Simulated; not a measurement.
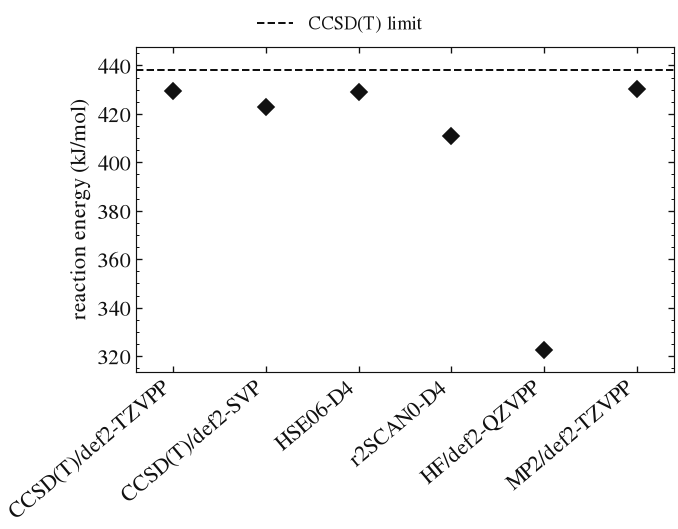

Electronic reaction energy of C₂H₈B₂ (BB(C)C) → C₂H₆B (C[B]C) [doublet] + BH₂ ([BH2]) [doublet] (SMILES in brackets) at several levels (functionals in def2-TZVPP unless a basis is named), isolated molecules at PBE0-D4 triple-zeta geometries, minima by their frequencies, no zero-point or thermal terms. The line is frozen-core CCSD(T) at the basis limit (MP2 extrapolated from triple and quadruple zeta, plus CCSD(T) less MP2 in a smaller set). The distance of CCSD(T)/def2-TZVPP, CCSD(T)/def2-SVP and MP2/def2-TZVPP to the limit includes basis error. The limit lies 8.9 kJ/mol from CCSD(T)/def2-TZVPP, so the line itself is uncertain by a part of that.

What range do the values span, the line included?

Answer. From 322.6 kJ/mol (HF/def2-QZVPP) to 438.3 kJ/mol (CCSD(T) limit).

Give the values.

Answer.
```tsv
level	kJ/mol	less CCSD(T) limit
CCSD(T)/def2-TZVPP	429.4	−8.9
CCSD(T)/def2-SVP	423.1	−15.3
HSE06-D4	429.2	−9.1
r2SCAN0-D4	410.7	−27.6
HF/def2-QZVPP	322.6	−115.7
MP2/def2-TZVPP	430.3	−8.0
CCSD(T) limit	438.3	0.0
```
